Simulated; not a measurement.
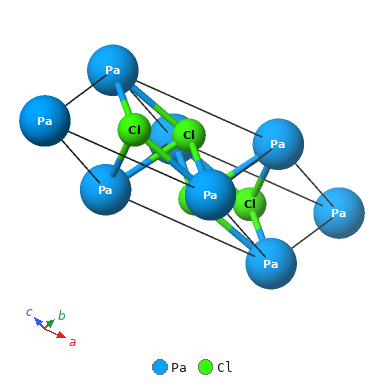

System: PaCl₂, space group I4/mmm (No. 139) (cell built by us, not taken from a database). The picture shows the cell.

The given structure:
```yaml
crystal:
  lattice:
    - [-1.72015, 1.72015, 7.04101]
    - [1.72015, -1.72015, 7.04101]
    - [1.72015, 1.72015, -7.04101]
  atoms:
    - { symbol: Pa, position: [0.00000, 0.00000, 0.00000] }
    - { symbol: Cl, position: [0.38336, 0.38336, 0.00000] }
    - { symbol: Cl, position: [0.61664, 0.61664, 0.00000] }
```

Calculation: plane-wave density functional theory, PAW datasets, Gaussian smearing 0.05 eV: magnetic starts at the geometry given; energies counted from the first row's state on a like mesh; signs (u up, d down) over the magnetic atoms in order. Level: PBE, collinear spin, no spin-orbit coupling.

```csv
setting,value
PAW set,soft_2
wave cutoff,420 eV
k mesh of first row,14×14×14
```

Describe the result: the energy relative to the first start of each magnetic start. The cases: ferromagnetic (signs u); no spin polarisation.

Among these starts the lowest is ferromagnetic (signs u); no spin polarisation is 58.96 meV/atom higher.

```
         magnetic start  energy relative to the first start (meV/atom)  largest moment (μB)  pressure (GPa)
ferromagnetic (signs u)                                           0.00                 1.37           -0.02
   no spin polarisation                                          58.96                 0.00           -1.46
```

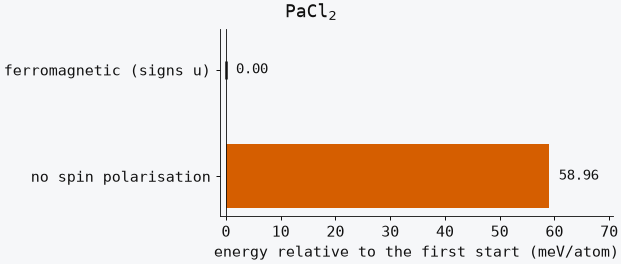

Wall time of the runs with 3 atoms in the input, where recorded: PBE single point, 27 s; PBE fixed-volume relaxation, 4.9 min. They ran on 2 threads (processor not recorded). The times give a sense of scale, and aren't a controlled comparison. The program was a development build.
